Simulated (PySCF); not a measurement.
C₅H₁₄N₂Si₂

Input file:

```
{"job": {"kind": "nmr", "xc": "PBE0", "basis": "pcSseg-1"}, "charge": 0, "multiplicity": 1}
C      3.944934    -0.012511    -0.848251
C      2.488518    -0.304783    -0.702063
C      1.794900    -0.203034     0.423432
Si    -0.035780    -0.580915     0.612682
C     -1.021280     0.963374     1.131885
C     -2.515189     0.816610     0.828198
N     -2.814707     0.735010    -0.583605
Si    -2.296556    -0.655754    -1.453095
N     -0.701919    -1.079598    -0.905927
H      4.100602     0.757531    -1.603858
H      4.476890    -0.906237    -1.175542
H      4.372308     0.325002     0.093080
H      1.990668    -0.621630    -1.609807
H      2.320780     0.115397     1.315960
H     -0.229881    -1.632157     1.635741
H     -0.900058     1.143584     2.200544
H     -0.649512     1.852100     0.618062
H     -3.069685     1.663466     1.251759
H     -2.890987    -0.096153     1.296559
H     -2.662049     1.626017    -1.031882
H     -3.243592    -1.731024    -1.133870
H     -2.234373    -0.320211    -2.873686
H     -0.228786    -1.827097    -1.384484
```

Launched as:

```sh
OMP_NUM_THREADS=1 python probes_run.py task.json out
```

Geometry: GFN2-xTB.

These are results of PBE0/pcSseg-1, SCF density, gas phase, non-relativistic in PySCF 2.14.0, not measurements.

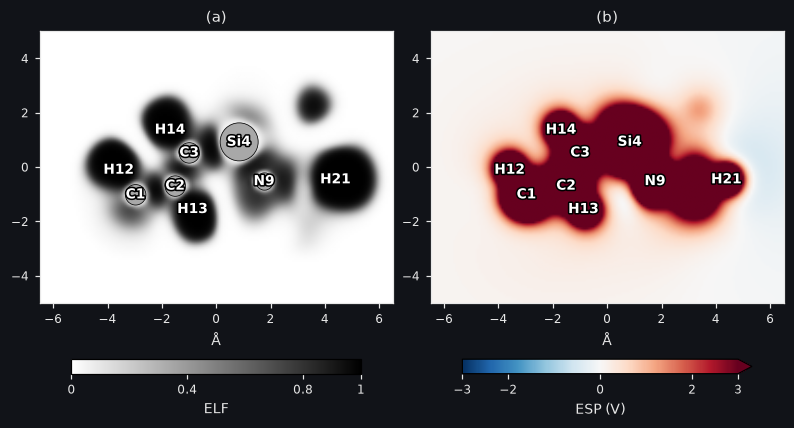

Figure 1. (a) ELF; (b) molecular electrostatic potential on the plane of atoms C3, Si4 and N9. Grey discs cover the atomic cores in the ELF map.

### What does the map show?

The section cuts through C, Si, N and H sites.
C–C (1.33 Å): the ELF peaks at about 0.90 between the atoms; a short, multiple covalent bond.
Si–N (1.73 Å): the ELF peaks at about 0.90 between the atoms, as expected for a polar covalent bond.
C–Si (1.88 Å): the ELF peaks at about 0.95 between the atoms; a shared electron pair.
C–C (1.49 Å): the ELF peaks at about 0.95 between the atoms; localised, covalent bonding.
C–H (1.08 Å): the ELF climbs to about 1 towards the hydrogen, as it does in any bond to H; an ordinary covalent bond to hydrogen.
In this plane, outside the dense part of the molecule, the potential is most negative (−0.5 V) near H21.

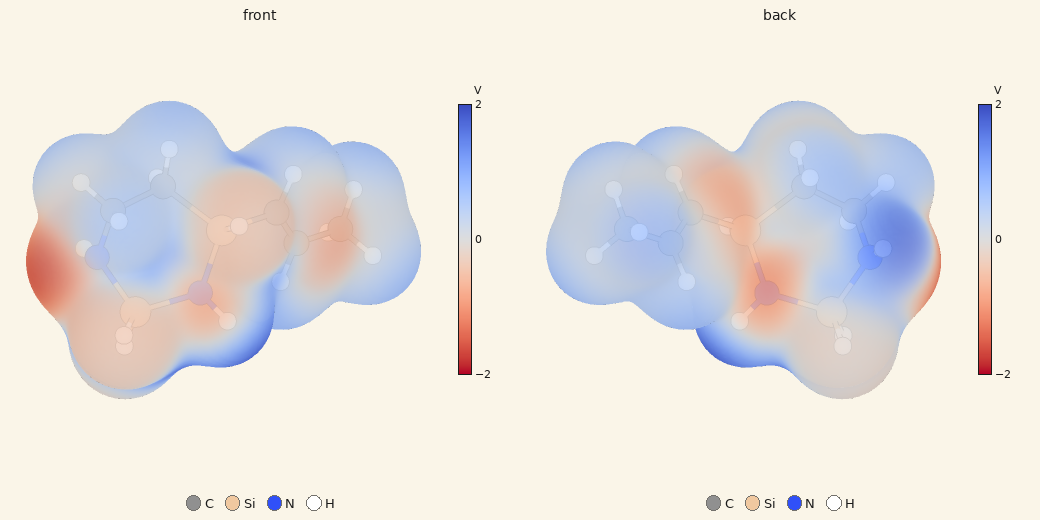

Figure 2. The molecular electrostatic potential painted on the density surface at 0.002 e/bohr³, seen from the front and from behind; the colour scale runs from red (negative) to blue (positive).

### Which sites attract a positive test charge, and which a negative one?

A positive charge is drawn to the negative regions and a negative charge to the positive ones. The most negative region (about −1.5 V) lies over N7, the most positive (about +1.6 V) over H23. N7 is a likely acceptor of a hydrogen bond.

### What dipole moment does the calculation give?

Its dipole moment is 1.75 D.

Timing: the PBE0/pcSseg-1 NMR shielding run behind this (23 atoms in its input) needed 68 s (wall time) on one thread of Arm Neoverse V2, with a peak memory of 1.1 GiB. The host was shared with other jobs.
